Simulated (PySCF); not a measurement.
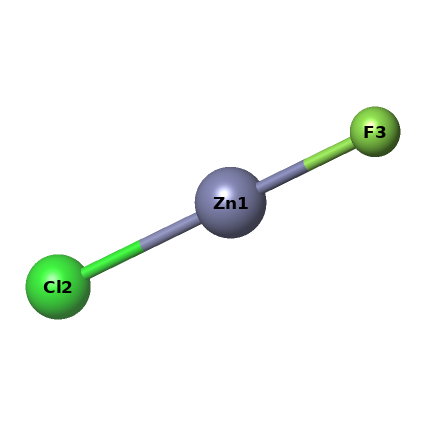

Atoms carry their numbers in the input. The geometry was computed by an optimisation with PBE0-D4/def2-TZVP. No frequency run is at hand to confirm it as a minimum.

> What is the geometry at Zn1?

Zn1 has 2 neighbours (Cl2 at 2.07, F3 at 1.74 Å); the arrangement is linear.

Cost: the PBE0-D4/def2-TZVP relaxation behind this (3 atoms in its input) took 43 s of wall time on 4 threads of Arm Neoverse V2. The host was shared with other jobs.
